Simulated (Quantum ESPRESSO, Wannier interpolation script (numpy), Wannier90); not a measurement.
# 2H NiS2 monolayer: intrinsic spin Hall effect, part 3 of 3

Aim: the intrinsic spin Hall conductivity of 2H NiS2 monolayer and its change with filling.

Quantum ESPRESSO and Wannier90; PBE, plane waves, spinors with spin–orbit coupling; Wannier interpolation.

So far. Step 10 (Interpolation on dense meshes): On the meshes from coarse to fine the spin Hall component z:xy at 100 K reads -0.167, -0.160 and -0.160 (hbar/e) e²/h. The last step changes it by under 1 %, so at the Fermi energy the sum has settled for this model. Step 10 (Interpolation on dense meshes): The lowest 22 bands of the model come within 2.9 meV of the next, too close against the model's miss for its index to be trusted.

## (11) Spin Hall conductivity by postw90

Level of this step: PBE plane-wave DFT on spinors with spin-orbit coupling, PseudoDojo norm-conserving fully relativistic potentials; Wannier interpolation, rigid bands, intrinsic parts (Wannier90).

postw90 gives one component by its own formula, as a check of size and sign.

Input file w.win:

```
(the same file with)
berry = true
berry_task = shc
shc_method = qiao
berry_kmesh = 55 55 1
shc_alpha = 1
shc_beta = 2
shc_gamma = 3
kubo_adpt_smr = false
kubo_smr_fixed_en_width = 0.1
fermi_energy_min = -0.9301
fermi_energy_max = 1.0699
fermi_energy_step = 0.1
```

Command:

```sh
$ OMP_NUM_THREADS=1 mpirun -n 4 postw90.x w > shc.out
```

What it wrote:

```text
[excerpt: banners, tables of k-points and intermediate centres left out]
                                    SYSTEM
                                    ------
                              Lattice Vectors (Ang)
                    a_1     3.314982   0.000000   0.000000
                    a_2    -1.657491   2.870859   0.000000
                    a_3     0.000000   0.000000  15.970000
                   Unit Cell Volume:     151.98400  (Ang^3)
                        Reciprocal-Space Vectors (Ang^-1)
                    b_1     1.895391   1.094304  -0.000000
                    b_2     0.000000   2.188608   0.000000
                    b_3     0.000000  -0.000000   0.393437
 *----------------------------------------------------------------------------*
 |   Site       Fractional Coordinate          Cartesian Coordinate (Ang)     |
 +----------------------------------------------------------------------------+
 | ni   1   0.00000   0.00000   0.50000   |    0.00000   0.00000   7.98500    |
 | s    1   0.33333   0.66667   0.57457   |   -0.00000   1.91391   9.17585    |
 | s    2   0.33333   0.66667   0.42543   |   -0.00000   1.91391   6.79415    |
 *----------------------------------------------------------------------------*
 *-------------------------------- POSTW90 -----------------------------------*
 |  Number of Wannier Functions               :                28             |
 |  Number of electrons per state             :                 1             |
 |  Scissor shift applied to conduction bands :             0.000             |
 |  Number of valence bands                   :       not defined             |
 |  Fermi energy     :      21 steps from   -0.930 to    1.070 eV             |
 |  Output verbosity (1=low, 5=high)          :                 1             |
[... cut ...]
 | Completeness relation is fully satisfied [Eq. (B1), PRB 56, 12847 (1997)]  |
 +----------------------------------------------------------------------------+
 |                  b_k Vectors (Ang^-1) and Weights (Ang^2)                  |
 |                  ----------------------------------------                  |
 |            No.         b_k(x)      b_k(y)      b_k(z)        w_b           |
 |            ---        --------------------------------     --------        |
 +----------------------------------------------------------------------------+
 |                           b_k Directions (Ang^-1)                          |
 |                           -----------------------                          |
 |            No.           x           y           z                         |
 |            ---        --------------------------------                     |
 +----------------------------------------------------------------------------+
 Reading restart information from file w.chk :
 written on   at 23:44:34 ... done
 Reading overlaps from w.mmn in get_AA_R
 Computed and read Wannier centres different. This can happen for guiding_centres=T
 Reading spin matrices from w.spn in get_SS_R : Created
 Reading spin matrices from w.spn in get_SHC_R : Created
 Reading overlaps from w.mmn in get_SHC_R
 Properties calculated in module  b e r r y
   * Spin Hall Conductivity
     Qiao's SHC (Phys.Rev.B 98.214402)
     Fermi energy scan
 Calculation started
   k-points       wall      diff
 Interpolation grid: 55 55 1
 Using fixed smearing
       fixed smearing width    0.100 eV
 Output data files related to Spin Hall conductivity:
   * w-shc-fermiscan.dat
 All done: postw90 exiting
```

T = 0 K, mesh [55, 55, 1]. Table of spin Hall conductivity, z:xy by shift of the Fermi energy, zero at the Fermi energy typed for the model:

| shift of the Fermi energy (eV) | spin Hall conductivity, z:xy ((hbar/e) e²/h) |
| --- | --- |
| -1.000 | -0.089 |
| -0.900 | -0.113 |
| -0.800 | -0.034 |
| -0.700 | -0.023 |
| -0.600 | -0.026 |
| -0.500 | 0.004 |
| -0.400 | 0.011 |
| -0.300 | 0.002 |
| -0.200 | -0.013 |
| -0.100 | -0.033 |
| 0.000 | -0.011 |
| 0.100 | -0.015 |
| 0.200 | 0.022 |
| 0.300 | 0.098 |
| 0.400 | 0.277 |
| 0.500 | 0.704 |
| 0.600 | 0.857 |
| 0.700 | 0.3 |
| 0.800 | 0.447 |
| 0.900 | 0.292 |
| 1.000 | 0.148 |

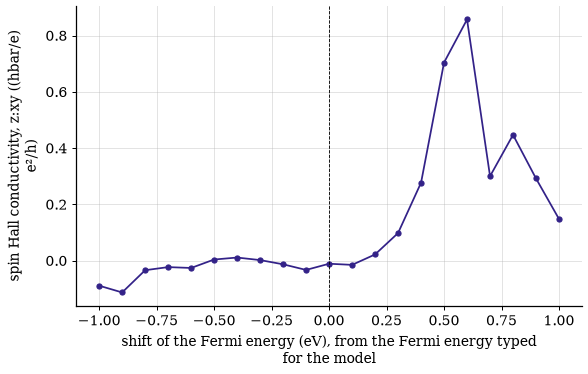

Spin Hall conductivity, z:xy against shift of the Fermi energy.

The scan is centred on the Fermi energy typed for the model. At zero temperature and on this coarse mesh it is a rough check: at zero shift it gives -0.011 against -0.160 from the script's dense sum, whose Fermi energy is moved by +27 meV.

## (12) Size in conductance quanta

The log gives -38.9 (ħ/e) × S/cm for a cell 15.97 Å high. A sheet's conductance is that value times the height: -38.9 S/cm × 15.97×10⁻⁸ cm = -0.621×10⁻⁵ S. One quantum is e²/h = 3.874×10⁻⁵ S, so the sheet carries -0.160 (ħ/e) × e²/h, whatever the vacuum.

## (13) Results

```
spin Hall conductivity z:xy (spin:current,field) at 100 K : -0.16 (hbar/e) e²/h
Wannier functions                                         : 28, miss along the path 10 meV r.m.s. near the Fermi energy
```

**Reading.** The spin Hall conductivity z:xy is -0.16 (hbar/e) e²/h. The curvature on the map reaches about 19 Å². Only the intrinsic part is computed; wherever there are carriers, scattering adds side-jump and skew parts of either sign.

[Logs and program files are shortened in this print: banners, set-up blocks, solver, clock and traceback lines can be left out without a mark of their own.]

[Logs are printed without paths, hosts, clocks, repeated set-up lines and the standing remarks that a program may print on its own settings, such as how far it seeks lower states.]

[Hosts, paths, dates, database ids (printed as entryN), source tags and the programs' standing remarks are cut or masked in the printed files.]

[Where a cell is said to come from a database of computed structures, the database is the Materials Project.]

[Lattice constants of own cells that a recipe calls measured were typed without a cited source.]

[This study's Quantum ESPRESSO runs used version 7.5.]
